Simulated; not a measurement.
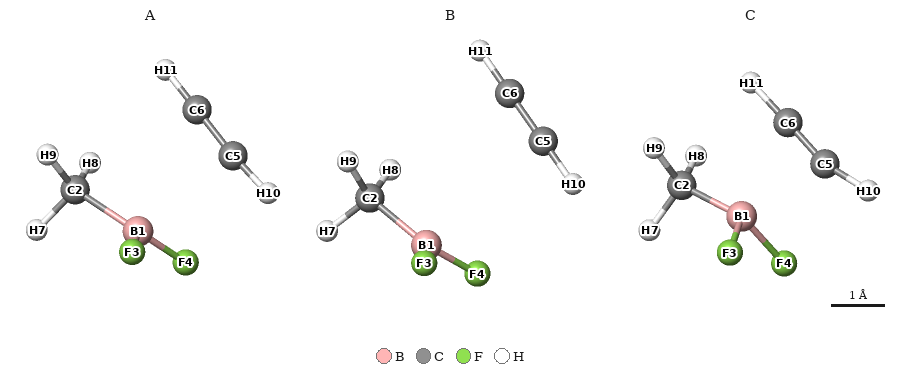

3 geometries from one relaxation of C3H5BF2 (started from a transition state, displaced along its imaginary mode), in shuffled order. The picture is a ball-and-stick view, seen at a tilt.

These are results of an electronic-structure code, RKS PBE0-D4/def2-TZVP, not measurements. Settings: force threshold 0.005 eV/Å; at most 200 steps.

Question: Put them in the order of the run, from the start to the converged end.

Answer: C, A, B. They are steps 0, 3, 13, at +152.3 kJ/mol, +22.3 kJ/mol relative to the last. The largest move after the best rigid fit is that of H11, 0.86 Å. Largest moves by element: H 0.86 Å, C 0.72 Å, B 0.63 Å, F 0.24 Å. Near-neighbour distances that change, for instance: B1–C6 2.024 → 3.362 Å, B1–C5 2.019 → 3.145 Å, B1–F4 1.446 → 1.325 Å, B1–F3 1.444 → 1.325 Å. Among the angles between lasting bonds that change: C6–C5–H10 164.7° → 179.7°, F3–B1–F4 104.7° → 115.6°, B1–C2–H7 103.2° → 109.0°. Over 11 accepted moves (13 points after the start) the energy falls by 152.3 kJ/mol. Largest force component: 6.4 eV/Å at the start, 0.0014 eV/Å at the end. The line search rejected the trial steps at points 9, 12 of the run, counted from 0. Cost: 30 s on 8 threads of Intel Xeon Platinum 8259CL @ 2.50GHz, on a shared host.
